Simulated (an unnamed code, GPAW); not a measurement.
# Work function of Ti2NOS MXene under honeycomb AsN, AA at several levels

Aim: the work function of both faces of Ti2NOS MXene under honeycomb AsN, AA, and its spread over functionals and bases.

Program: GPAW 26.7.0 and the unnamed code. Level of theory: unnamed-code plane waves; layer without images along its normal, relaxation of atoms and in-plane cell, with D3(BJ) dispersion, in the first sound run; inputs show where later runs differ. Results are calculated unless marked as measured.

## (1) The structure

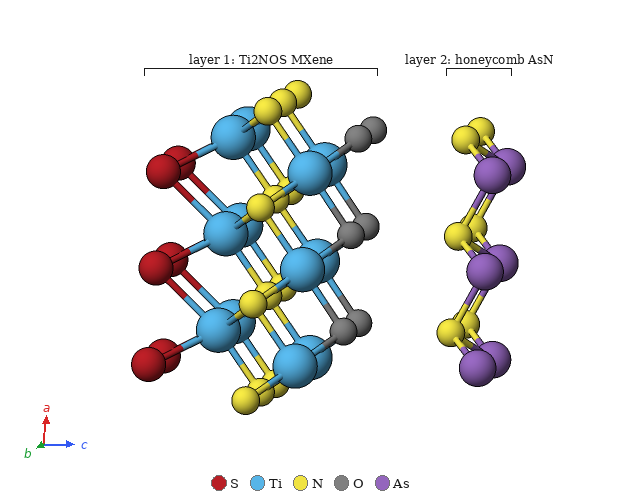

The cell as given, from the side, with the c axis across the page (sulfur red, titanium blue, nitrogen yellow, oxygen grey, arsenic purple). 3×2×1 cells are drawn. Some periodic images of atoms are drawn too.

The cell holds 7 atoms: 1 S, 2 Ti, 2 N, 1 O and 1 As. Its edges and angles: a = 3.004 Å, b = 3.004 Å, c = 27.346 Å, α = 90.0°, β = 90.0°, γ = 120.0°. Regions: layer 1: Ti2NOS MXene, 5 atoms (1 S, 2 Ti, 1 N and 1 O); layer 2: honeycomb AsN, 2 atoms (1 N and 1 As). Vacuum lies along c.

As a file:

```cif
data_structure
_symmetry_space_group_name_H-M 'P 1'
_symmetry_Int_Tables_number 1
_cell_length_a 3.0044
_cell_length_b 3.0044
_cell_length_c 27.3456
_cell_angle_alpha 90.000
_cell_angle_beta 90.000
_cell_angle_gamma 120.000
_cell_volume 213.76
loop_
_atom_site_label
_atom_site_type_symbol
_atom_site_fract_x
_atom_site_fract_y
_atom_site_fract_z
_atom_site_occupancy
S1 S 0.33333 0.66667 0.32912 1
Ti2 Ti 0.66667 0.33333 0.39394 1
N3 N 0.00000 0.00000 0.43765 1
Ti4 Ti 0.33333 0.66667 0.48135 1
O5 O 0.66667 0.33333 0.52387 1
N6 N 0.66667 0.33333 0.63541 1
As7 As 0.33333 0.66667 0.67088 1
```

## (2) Relaxation

Forces are removed first; all later runs use this geometry.

Contents of input.yaml:

```yaml
crystal:
  lattice:
    - [3.00437, 0.0, 0.0]
    - [-1.502185, 2.6018607424, 0.0]
    - [0.0, 0.0, 27.345646759]
  atoms:
    - { symbol: S, position: [0.3333333333, 0.6666666667, 0.329120027] }
    - { symbol: Ti, position: [0.6666666667, 0.3333333333, 0.3939444576] }
    - { symbol: "N", position: [0.0, 0.0, 0.4376464816] }
    - { symbol: Ti, position: [0.3333333333, 0.6666666667, 0.4813485056] }
    - { symbol: O, position: [0.6666666667, 0.3333333333, 0.5238730276] }
    - { symbol: "N", position: [0.6666666667, 0.3333333333, 0.6354081478] }
    - { symbol: As, position: [0.3333333333, 0.6666666667, 0.670879973] }
  periodic: [true, true, false]
kpoints:
  mp_grid: { grid: [12, 12, 1] }
hamiltonian:
  xc: pbe
  dispersion: d3bj
scf:
  occupations: { method: fermi_dirac, width: 0.05 }
relax:
  f_tol: 0.01
  max_steps: 90
  cell: {}
```

On the command line:

```
$ dft run input.yaml --threads 2 --pin off --max-ram 4096MiB --backend cpu --events-out ev --progress --plain --runs-dir out
```

Numbers of over 12 decimals in the logs are rounded to 6 here.

The program printed:

```text
Warning: crystal.periodic: the lattice vector that does not repeat stood 0.000° off the slab's normal, 27.346 Å along it as the deck builds it. The run solves the slab on a vector along the normal, 42.491 Å long, with every atom where it was (on the deck's vector they left 18.00 Å outside them, and the widest stretch free of ions among them is 3.05 Å). A fractional position that the run reports is one of the run's ce [...]
crystal.periodic: the lattice vector that does not repeat stood 0.000° off the slab's normal, 27.346 Å along it as the deck builds it. The run solves the slab on a vector along the normal, 42.491 Å long, with every atom where it was (on the deck's vector they left 18.00 Å outside them, and the widest stretch free of ions among them is 3.05 Å). A fractional position that the run reports is one of the run's cell, which [...]
Engine: dft, x86_64-unknown-linux-gnu
Pseudopotentials: kind: paw
Pseudopotential: S, paw, valence charge 6, recommended cutoff 420 eV (normal), S.paw
Pseudopotential: Ti, paw, valence charge 12, recommended cutoff 420 eV (normal), Ti.paw
Pseudopotential: N, paw, valence charge 5, recommended cutoff 420 eV (normal), N.paw
Pseudopotential: O, paw, valence charge 6, recommended cutoff 420 eV (normal), O.paw
Pseudopotential: As, paw, valence charge 15, recommended cutoff 420 eV (normal), As.paw
Functional definition: PBE
  parameter kappa = 0.804
  parameter beta = 0.066725
  exchange = pbe_x(kappa = kappa, mu = beta*pi^2/3)
  correlation = pbe_c(beta = beta)
Crystal: 7 atoms, lattice volume = 332.152 Å³
Basis set: ecut = 420 eV, 6287 PW (Γ), exchange–correlation on 48×48×576 points (8 copies of the dense FFT grid, shifted against one another)
Bands: 38, of which v1, the nominal top of the filled ones, is band 31 counted from 1 (30 counted from 0)
Symmetry: 6 space group operations
Space group: P3m1 (ITA 156), of the structure as read, at distance tolerance 6.9e-5 Å
k-points: 19 of 144 (time reversal used)
Non-local potential: S, projectors of the file, l = 0: 2, l = 1: 2, l = 2: 2
Non-local potential: Ti, projectors of the file, l = 0: 3, l = 1: 2, l = 2: 3, l = 3: 1
Non-local potential: N, projectors of the file, l = 0: 2, l = 1: 2, l = 2: 1
Non-local potential: O, projectors of the file, l = 0: 2, l = 1: 2, l = 2: 1
Non-local potential: As, projectors of the file, l = 0: 2, l = 1: 2, l = 2: 3, l = 3: 1
PAW form: soft (Blöchl's): semilocal exchange-correlation on the pseudo side does not see the compensation charge
PAW one-centre angular grid: S, 110 points (default); XC on 64 Gauss nodes
PAW one-centre angular grid: Ti, 590 points (default); XC on 64 Gauss nodes
PAW one-centre angular grid: N, 110 points (default); XC on 64 Gauss nodes
PAW one-centre angular grid: O, 110 points (default); XC on 64 Gauss nodes
PAW one-centre angular grid: As, 590 points (default); XC on 64 Gauss nodes
Initial density: superposition of atomic densities (neutral atoms: chi_scale 0, normalization atom), corrected by the library's trained network
Initial wavefunctions: pseudopotential atomic-orbital guess
Functional: x = pbe(κ = 0.804, μ = 0.219515), c = pbe(β = 0.066725)
SCF iter   1: F=—  HF=-12099.979237 eV  |F-HF|=—  |Δ(HF+E_count)|=         —  Δρ=5.09e-3  dr2=5.32e-1  ethr=1.77e-3  ⟨swp⟩=10.8  Hψ=4568  notcnv=0
preconditioner: auto → LDOS  [metal: Δε(μ)=0.045 eV  Ē_g=8.594 eV  σ=0.050 eV  W_gap=0.22  n_scr=26 (ndim 8)  ℏωp=12.1 eV  f_vac=0.697  D(μ)=2.83/eV (n_scr^D=16)  β→1.0]
SCF iter   2: F=—  HF=-12099.951464 eV  |F-HF|=—  |Δ(HF+E_count)|=   2.78e-2  Δρ=2.54e-3  dr2=9.33e-2  ethr=8.72e-4  ⟨swp⟩=2.7  Hψ=1136  notcnv=0  defer=23
SCF iter   3: F=—  HF=-12099.977911 eV  |F-HF|=—  |Δ(HF+E_count)|=   2.64e-2  Δρ=4.93e-3  dr2=2.56e-1  ethr=1.53e-4  ⟨swp⟩=4.5  Hψ=1678  notcnv=0  defer=22  recentre
SCF iter   4: F=—  HF=-12099.944856 eV  |F-HF|=—  |Δ(HF+E_count)|=   3.31e-2  Δρ=1.06e-3  dr2=1.73e-2  ethr=1.53e-4  ⟨swp⟩=3.2  Hψ=1287  notcnv=0  defer=21
SCF iter   5: F=—  HF=-12099.943830 eV  |F-HF|=—  |Δ(HF+E_count)|=   1.03e-3  Δρ=2.80e-4  dr2=1.52e-3  ethr=2.84e-5  ⟨swp⟩=3.1  Hψ=1133  notcnv=0  defer=20
SCF iter   6: F=—  HF=-12099.943845 eV  |F-HF|=—  |Δ(HF+E_count)|=   1.49e-5  Δρ=9.11e-5  dr2=1.44e-4  ethr=2.48e-6  ⟨swp⟩=2.3  Hψ=1013  notcnv=0  defer=20
SCF iter   7: F=—  HF=-12099.943865 eV  |F-HF|=—  |Δ(HF+E_count)|=   2.00e-5  Δρ=3.10e-5  dr2=3.63e-6  ethr=2.35e-7  ⟨swp⟩=2.8  Hψ=1147  notcnv=0  defer=20
SCF iter   8: F=—  HF=-12099.943994 eV  |F-HF|=—  |Δ(HF+E_count)|=   1.30e-4  Δρ=1.47e-5  dr2=6.91e-7  ethr=5.96e-9  ⟨swp⟩=3.2  Hψ=1530  notcnv=0  defer=20
SCF iter   9: F=-12099.943995 eV  HF=-12099.943995 eV  |F-HF|=8.65e-8  |Δ(HF+E_count)|=   3.20e-7  Δρ=3.51e-6  dr2=4.92e-8  ethr=1.64e-10  ⟨swp⟩=5.6  Hψ=3708  notcnv=0
SCF 1 converged in 9 iterations: F = -12099.943995 eV  dr2 = 4.92e-8
  greatest PAW one-centre occupation: 0.999 electrons in one spin orbital (limit 2), on the As atom at site 6 (counted from 0), in its partial waves of l = 2
relax step   1: F+E_penalty+E_count = -12099.94399478 eV  Δ(F+E_penalty+E_count) = +0.000e0 eV  max|allowed force component| = 3.335e0 eV/Å  Δτ_max = 0.0000 Å  P = -3.846 N/m  Ω = 332.152 Å³  fix = [c, alpha, beta]  reactions: c +0.000 N/m  (9 SCF iters, dr2 threshold 1.00e-7 eV, accepted)
Crystal: 7 atoms, lattice volume = 339.759 Å³
Basis set: ecut = 420 eV, 6575 PW (Γ), exchange–correlation on 48×48×576 points (8 copies of the dense FFT grid, shifted against one another)
Initial density: handed on by an earlier stage of this run
Initial wavefunctions: those handed on with the density
iter 1 solved again at ethr=1.12e-3 eV; its pass at ethr=3.10e-3 eV (dr2=6.84e-1 eV) is discarded
SCF iter   1: F=—  HF=-12100.544227 eV  |F-HF|=—  |Δ(HF+E_count)|=         —  Δρ=8.56e-3  dr2=6.83e-1  ethr=1.12e-3  ⟨swp⟩=2.0  Hψ=5510  notcnv=0
preconditioner: auto → LDOS  [metal: Δε(μ)=0.116 eV  Ē_g=8.715 eV  σ=0.050 eV  W_gap=0.49  n_scr=26 (ndim 8)  ℏωp=11.9 eV  f_vac=0.704  D(μ)=1.76/eV (n_scr^D=12)  β→1.0]
SCF iter   2: F=—  HF=-12100.519320 eV  |F-HF|=—  |Δ(HF+E_count)|=   2.49e-2  Δρ=7.04e-3  dr2=3.33e-1  ethr=1.12e-3  ⟨swp⟩=3.6  Hψ=1411  notcnv=0
SCF iter   3: F=—  HF=-12100.529952 eV  |F-HF|=—  |Δ(HF+E_count)|=   1.06e-2  Δρ=7.48e-3  dr2=6.15e-1  ethr=5.46e-4  ⟨swp⟩=4.2  Hψ=1593  notcnv=0  defer=17
SCF iter   4: F=—  HF=-12100.455199 eV  |F-HF|=—  |Δ(HF+E_count)|=   7.48e-2  Δρ=2.38e-3  dr2=6.67e-2  ethr=5.46e-4  ⟨swp⟩=3.1  Hψ=1112  notcnv=0  defer=18
[...]
SCF iter   4: F=—  HF=-12100.485892 eV  |F-HF|=—  |Δ(HF+E_count)|=   9.36e-4  Δρ=1.06e-3  dr2=1.92e-2  ethr=8.76e-5  ⟨swp⟩=2.6  Hψ=1291  notcnv=0  defer=11
SCF iter   5: F=—  HF=-12100.484320 eV  |F-HF|=—  |Δ(HF+E_count)|=   1.57e-3  Δρ=9.57e-4  dr2=1.54e-2  ethr=3.14e-5  ⟨swp⟩=3.6  Hψ=1380  notcnv=0  defer=11
SCF iter   6: F=—  HF=-12100.482876 eV  |F-HF|=—  |Δ(HF+E_count)|=   1.44e-3  Δρ=4.32e-4  dr2=1.60e-3  ethr=2.53e-5  ⟨swp⟩=2.1  Hψ=982  notcnv=0  defer=10
SCF iter   7: F=—  HF=-12100.482794 eV  |F-HF|=—  |Δ(HF+E_count)|=   8.21e-5  Δρ=1.25e-4  dr2=5.67e-5  ethr=2.63e-6  ⟨swp⟩=3.0  Hψ=1347  notcnv=0  defer=10
SCF iter   8: F=—  HF=-12100.482890 eV  |F-HF|=—  |Δ(HF+E_count)|=   9.62e-5  Δρ=3.76e-5  dr2=1.00e-5  ethr=9.29e-8  ⟨swp⟩=3.3  Hψ=1540  notcnv=0  defer=10
SCF iter   9: F=—  HF=-12100.482894 eV  |F-HF|=—  |Δ(HF+E_count)|=   4.33e-6  Δρ=1.61e-5  dr2=7.82e-6  ethr=1.65e-8  ⟨swp⟩=2.9  Hψ=1409  notcnv=0  defer=10
SCF iter  10: F=-12100.482894 eV  HF=-12100.482894 eV  |F-HF|=7.90e-8  |Δ(HF+E_count)|=   6.96e-7  Δρ=3.79e-6  dr2=1.90e-7  ethr=1.15e-9  ⟨swp⟩=5.8  Hψ=3598  notcnv=0
SCF 3 converged in 10 iterations: F = -12100.482894 eV  dr2 = 1.90e-7
relax step   3: F+E_penalty+E_count = -12100.48289368 eV  Δ(F+E_penalty+E_count) = -3.579e-2 eV  max|allowed force component| = 4.872e-1 eV/Å  Δτ_max = 0.1949 Å  P = +1.648 N/m  Ω = 333.687 Å³  energy of the carried Pulay correction = -8.880e-4 eV  fix = [c, alpha, beta]  reactions: c +0.000 N/m  (10 SCF iters, dr2 threshold 7.00e-7 eV, accepted)
[...]
relax step   4: F+E_penalty+E_count = -12100.49372311 eV  Δ(F+E_penalty+E_count) = -1.083e-2 eV  max|allowed force component| = 1.569e-2 eV/Å  Δτ_max = 0.1101 Å  P = -0.041 N/m  Ω = 336.086 Å³  energy of the carried Pulay correction = -2.268e-3 eV  fix = [c, alpha, beta]  reactions: c -0.000 N/m  (7 SCF iters, dr2 threshold 7.00e-7 eV, accepted)
[...]
relax step   5: F+E_penalty+E_count = -12100.49404118 eV  Δ(F+E_penalty+E_count) = -3.181e-4 eV  max|allowed force component| = 2.298e-2 eV/Å  Δτ_max = 0.0372 Å  P = -0.130 N/m  Ω = 336.139 Å³  energy of the carried Pulay correction = -2.298e-3 eV  fix = [c, alpha, beta]  reactions: c -0.000 N/m  (8 SCF iters, dr2 threshold 1.54e-8 eV, accepted)
[...]
relax step   6: F+E_penalty+E_count = -12100.49414216 eV  Δ(F+E_penalty+E_count) = -1.010e-4 eV  max|allowed force component| = 5.254e-3 eV/Å  Δτ_max = 0.0032 Å  P = -0.015 N/m  Ω = 336.012 Å³  energy of the carried Pulay correction = -2.225e-3 eV  fix = [c, alpha, beta]  reactions: c -0.000 N/m  (6 SCF iters, dr2 threshold 3.30e-8 eV, accepted)
Initial wavefunctions: pseudopotential atomic-orbital guess (no wavefunctions were taken with the density)
iter 1 solved again at ethr=1.25e-6 eV; its pass at ethr=3.10e-3 eV (dr2=7.61e-4 eV) is discarded
SCF iter   1: F=—  HF=-12100.495525 eV  |F-HF|=—  |Δ(HF+E_count)|=         —  Δρ=7.24e-5  dr2=1.11e-6  ethr=1.25e-6  ⟨swp⟩=5.1  Hψ=6995  notcnv=0
eigensolver tolerance schedule: the retry pair's looser diagonalisation over-reported the residual by 683.32 of it (diagonalisation noise at 0.38 of the residual, at the tolerance the schedule requests for it); recorded, not acted on — ethr = c·dr2/N_el stays at c = 1.0e-1
preconditioner: auto → LDOS  [metal: Δε(μ)=0.054 eV  Ē_g=8.968 eV  σ=0.050 eV  W_gap=0.26  n_scr=26 (ndim 8)  ℏωp=12.0 eV  f_vac=0.703  D(μ)=1.80/eV (n_scr^D=12)  β→1.0]
SCF iter   2: F=—  HF=-12100.496519 eV  |F-HF|=—  |Δ(HF+E_count)|=   9.95e-4  Δρ=2.77e-5  dr2=3.62e-6  ethr=1.82e-9  ⟨swp⟩=5.3  Hψ=2448  notcnv=0
SCF iter   3: F=—  HF=-12100.496520 eV  |F-HF|=—  |Δ(HF+E_count)|=   4.49e-7  Δρ=2.79e-5  dr2=7.28e-6  ethr=1.82e-9  ⟨swp⟩=3.8  Hψ=1547  notcnv=0
SCF iter   4: F=—  HF=-12100.496518 eV  |F-HF|=—  |Δ(HF+E_count)|=   1.90e-6  Δρ=7.81e-6  dr2=4.31e-7  ethr=1.82e-9  ⟨swp⟩=3.2  Hψ=1301  notcnv=0
SCF iter   5: F=—  HF=-12100.496519 eV  |F-HF|=—  |Δ(HF+E_count)|=   7.67e-7  Δρ=2.31e-6  dr2=3.58e-8  ethr=7.06e-10  ⟨swp⟩=2.3  Hψ=1004  notcnv=0
SCF iter   6: F=—  HF=-12100.496519 eV  |F-HF|=—  |Δ(HF+E_count)|=   1.22e-7  Δρ=4.50e-7  dr2=4.60e-10  ethr=5.87e-11  ⟨swp⟩=2.9  Hψ=1419  notcnv=0
SCF iter   7: F=—  HF=-12100.496519 eV  |F-HF|=—  |Δ(HF+E_count)|=   2.70e-8  Δρ=2.37e-7  dr2=1.16e-10  ethr=1.00e-12  ⟨swp⟩=3.5  Hψ=1633  notcnv=0
SCF iter   8: F=—  HF=-12100.496519 eV  |F-HF|=—  |Δ(HF+E_count)|=   1.56e-9  Δρ=1.13e-7  dr2=6.19e-11  ethr=1.00e-12  ⟨swp⟩=2.7  Hψ=1335  notcnv=0
SCF iter   9: F=-12100.496519 eV  HF=-12100.496519 eV  |F-HF|=2.91e-10  |Δ(HF+E_count)|=  2.66e-10  Δρ=3.09e-8  dr2=2.54e-12  ethr=1.00e-12  ⟨swp⟩=8.7  Hψ=4892  notcnv=0
SCF 7 converged in 9 iterations: F = -12100.496519 eV  dr2 = 2.54e-12
relax step   7: F+E_penalty+E_count = -12100.49651878 eV  Δ(F+E_penalty+E_count) = -2.377e-3 eV  max|allowed force component| = 5.217e-3 eV/Å  Δτ_max = 0.0000 Å  P = +0.036 N/m  Ω = 336.012 Å³  fix = [c, alpha, beta]  reactions: c +0.000 N/m  stress off target by 3.60e-2 N/m on what of the cell is left free  SCF on the basis re-selected at this cell (its energy is not comparable with the rows above)  (9 SCF iters)
basis re-selected at this cell: Δ(F+E_penalty+E_count) = -2.377e-3 eV, ΔP = +0.051 N/m vs the last step (what re-selecting the basis moved, of the pressure what is left beyond the Pulay correction that the steps carried, after the strain that the cell walked since its last selection, with what the two solves' SCF thresholds leave and, on support functions, any second-order correction that the steps lacked; it is no m [...]
SCF converged after 9 iterations
Free energy (F): -12100.496519 eV
Harris-Foulkes:  -12100.496519 eV  (|F-HF|=2.91e-10)
Internal energy: -12100.480941 eV  (E = F + TS)
E sigma→0 (E₀):  -12100.488730 eV
Entropy (-TS):   -0.015578 eV (-2.225 meV/atom)
Fermi energy:    -4.762295 eV
--- Per-component energies (eV) ---
  E_band       = -1554.065375
  E_kinetic    = 1192.844817
  E_local      = -302519.193083  (includes V_loc(G=0)·N_el)
  E_nonlocal   = -490.250921
  E_hartree    = 150554.600771
  E_xc         = -568.170839
  E_vxc        = -661.464029  (∫ρ·V_xc dr)
  E_paw        = -4940.893066  (= ΣΔE_a)
  E_vpaw       = -185.206556  (= ΣTr[D̂ρ^β])
  E_aug_tail   = 0.002860  (compensation charges beyond the density's cutoff)
  E_ewald      = 144672.561969
  E_disp       = -1.983448  (pairwise vdW)
  E_smearing   = -0.015578  (= −TS)
  E_closure    = 0.000000  (closes the sum)
  Σ components = -12100.496519   (vs F -12100.496519, Δ=0.00e0)
--- Forces (eV/Å), atoms counted from 1 ---
  atom   1  S     -0.00000000     0.00000000    -0.00183552
  atom   2  Ti    -0.00000000    -0.00000000     0.00521638
  atom   3  N      0.00000000    -0.00000000    -0.00412626
  atom   4  Ti    -0.00000000    -0.00000000     0.00063833
  atom   5  O     -0.00000000    -0.00000000     0.00009666
  atom   6  N      0.00000000     0.00000000     0.00236508
  atom   7  As     0.00000000     0.00000000    -0.00236221
  max |Σ_I F_I| component: 7.53e-6 eV/Å
--- 2D stress c σ (N/m, compression-positive) ---
        0.035956      -0.000000       0.000000
       -0.000000       0.035956      -0.000000
        0.000000      -0.000000       0.000000
  P = ½ c Tr σ = 0.0360 N/m
--- Relaxed structure (6 steps of the walk, 6 accepted, 1 SCFs on fresh bases) ---
  F+E_penalty+E_count = -12100.49651878 eV   max|allowed force component| = 5.217e-3 eV/Å   (the final SCF, on the basis selected at the relaxed cell)
  cell:  # Å, volume = 336.0118 Å³
    - [3.021774, 0.0, 0]
    - [-1.510887, 2.616933, 0]
    - [0, 0, 42.491294]
  atoms:
    - { symbol: S, position: [0.333333, 0.666667, 0.217100] }
    - { symbol: Ti, position: [0.666667, 0.333333, 0.254615] }
    - { symbol: N, position: [0, 0, 0.282943] }
    - { symbol: Ti, position: [0.333333, 0.666667, 0.312204] }
    - { symbol: O, position: [0.666667, 0.333333, 0.333981] }
    - { symbol: N, position: [0.666667, 0.333333, 0.405889] }
    - { symbol: As, position: [0.333333, 0.666667, 0.427847] }
```

It took 70 s on 2 threads of Intel Xeon 6975P-C (Granite Rapids), shared host; peak memory 0.77 GiB.

This run has no spin polarisation although its electron count is odd.

Relaxation path:

| step | energy less that of the first step (eV) | largest force component (eV/Å) | volume (Å³) |
| --- | --- | --- | --- |
| 1 | 0.0000 | 3.3354 | 332.15 |
| 2 | -0.5031 | 1.2240 | 339.76 |
| 3 | -0.5389 | 0.4872 | 333.69 |
| 4 | -0.5497 | 0.0157 | 336.09 |
| 5 | -0.5500 | 0.0230 | 336.14 |
| 6 | -0.5501 | 0.0053 | 336.01 |
| 7* | -0.5525 | 0.0052 | 336.01 |

Relaxation steps marked * repeat the geometry before them on a plane-wave basis chosen anew for their cell, so energy and pressure can jump there.

Forces are held to the 6 operations that the run works with; a distortion that breaks them can't arise in this run.

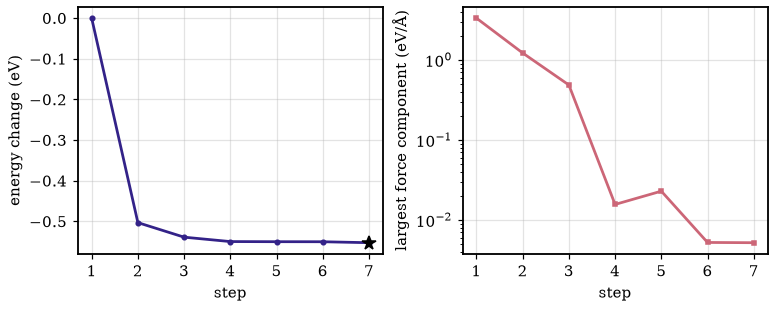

Energy and largest force along the relaxation. Stars mark steps on a basis chosen anew.

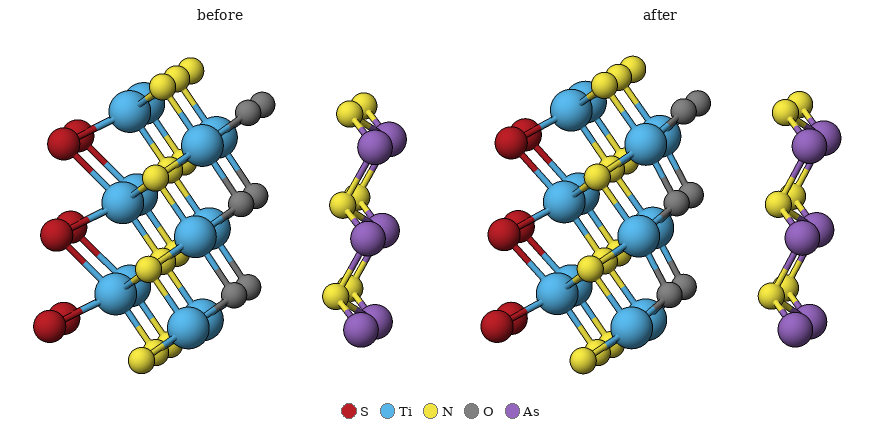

The structure before and after the relaxation, drawn at the same scale.

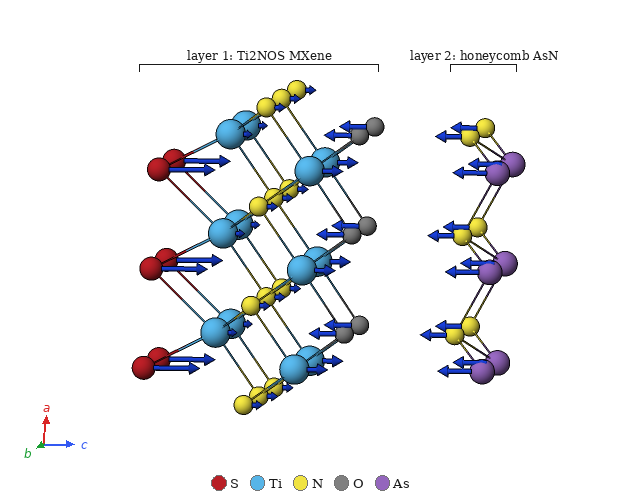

Displacements in the relaxation, exaggerated, measured against the changing cell; the longest in the cell stands for 0.22 Å. 3×2×1 cells are drawn. Some periodic images of atoms are drawn too.

| cell as run | before | after | change |
| --- | --- | --- | --- |
| a (Å) | 3.004 | 3.022 | +0.6 % |
| b (Å) | 3.004 | 3.022 | +0.6 % |

The atoms that moved most (Å, along periodic axes as changes of fractional coordinates times the final cell, across vacuum about the mean position):

| atom | dx | dy | dz | length |
| --- | --- | --- | --- | --- |
| S1 | 0.000 | 0.000 | 0.225 | 0.225 |
| As7 | 0.000 | 0.000 | -0.166 | 0.166 |
| O5 | 0.000 | 0.000 | -0.134 | 0.134 |
| N6 | 0.000 | 0.000 | -0.129 | 0.129 |
| Ti4 | 0.000 | 0.000 | 0.103 | 0.103 |
| N3 | 0.000 | 0.000 | 0.055 | 0.055 |
| Ti2 | 0.000 | 0.000 | 0.046 | 0.046 |

Numbers from this step:

```yaml
free_energy: -12100.4965 eV
smearing_term_ts: 0.01558 eV
symmetry_operations: 6
```

The relaxation lowered the energy of the cell by 0.553 eV.

(Part 1 of 3 ends here.)

[Logs are printed without paths, hosts, clocks, repeated set-up lines and the standing remarks that a program may print on its own settings, such as how far it seeks lower states.]

[Hosts, paths, dates, database ids (printed as entryN), source tags and the programs' standing remarks are cut or masked in the printed files.]
